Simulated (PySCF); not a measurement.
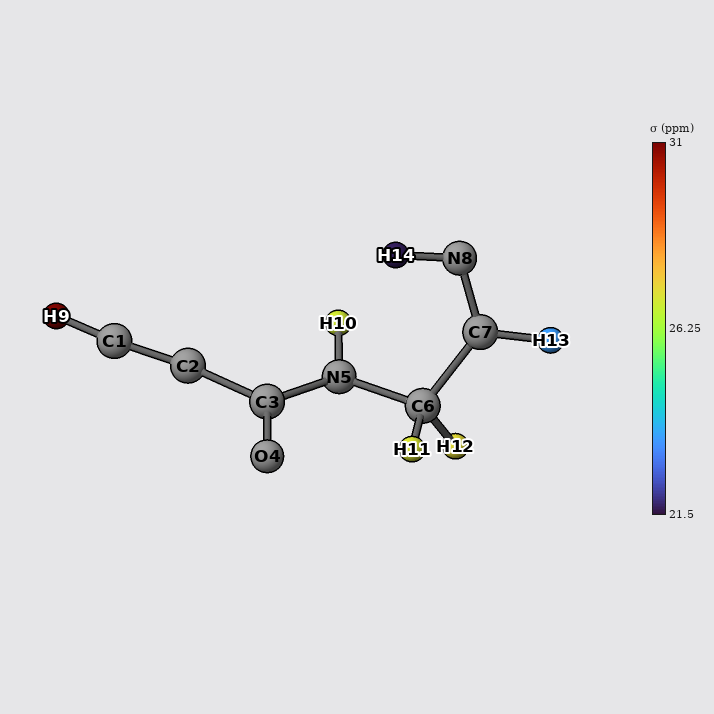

Atoms are coloured by their isotropic NMR shieldings (H only, the others grey). Geometry: a frame of a GFN2-xTB molecular-dynamics simulation, not a minimum. Properties computed with GIAO PBE0/pcSseg-1 NMR shielding, non-relativistic, gas phase (PySCF 2.14.0).

Which H atom is the most shielded (lowest chemical shift)?

Answer. H9 (30.89 ppm).

Which H atom is the least shielded (highest chemical shift)?

Answer. H14 (21.71 ppm).

How wide is the range of H shifts?

Answer. 9.18 ppm.

Give the isotropic NMR shieldings of the H atoms atom by atom.

| atom | σ (ppm) |
| --- | --- |
| H9 | 30.89 |
| H10 | 26.93 |
| H11 | 27.04 |
| H12 | 27.22 |
| H13 | 23.46 |
| H14 | 21.71 |

Run time: the PBE0/pcSseg-1 NMR shielding run behind this (14 atoms in its input) took 17 s on one thread of Arm Neoverse V1, with a peak memory of 0.81 GiB. The host was shared with other jobs, which can slow a run.
